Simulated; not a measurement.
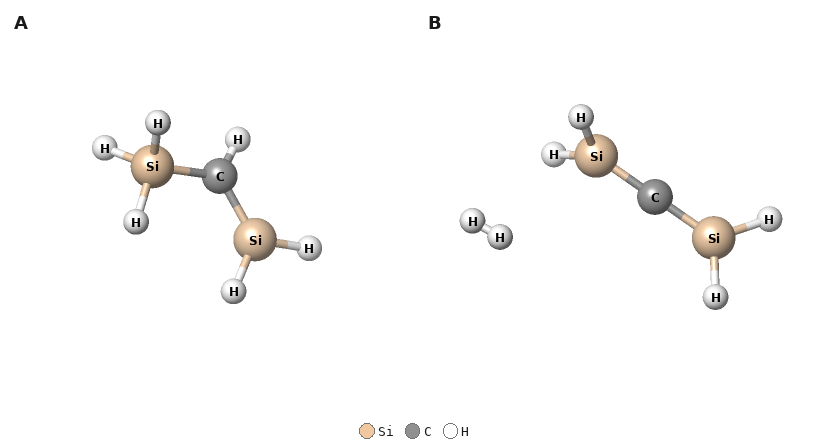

2 stationary structures of one formula. Geometries: PBE0-D4/def2-TZVP. Electronic energies: RHF-CCSD(T) (frozen core)/def2-TZVPP, without zero-point energy. No frequency run is at hand to confirm each as a minimum. Each is one conformer, not always the lowest.

**Which structure is the most stable?**

A is lowest; B lies 245.2 kJ/mol above it.

Give E(B) − E(A) in kJ/mol at these levels too: B3LYP-D4/def2-TZVPP; PBE0-D4/def2-TZVPP; ωB97M-V/def2-TZVPP; PBE-D4/def2-TZVPP; r2SCAN-D4/def2-TZVPP; PBE0-D4/def2-TZVP; RHF-CCSD(T) (frozen core)/def2-TZVPP.

```
                               level  E(B) − E(A) (kJ/mol)
                 B3LYP-D4/def2-TZVPP                +239.1
                  PBE0-D4/def2-TZVPP                +256.0
                  ωB97M-V/def2-TZVPP                +252.3
                   PBE-D4/def2-TZVPP                +235.0
                r2SCAN-D4/def2-TZVPP                +244.6
                   PBE0-D4/def2-TZVP                +255.5
RHF-CCSD(T) (frozen core)/def2-TZVPP                +245.2
```

Time and hardware: 14 timed runs behind this (inputs of 9 atoms) took 3 s to 2 min of wall time each (median 7 s), on 2 threads of Arm Neoverse N1. Among them: PBE-D4/def2-TZVPP (2 runs), 3 to 3.4 s each; PBE0-D4/def2-TZVP, 2 min. Each time covers all that its run computed. The hosts were shared with other jobs. The program was a development build.
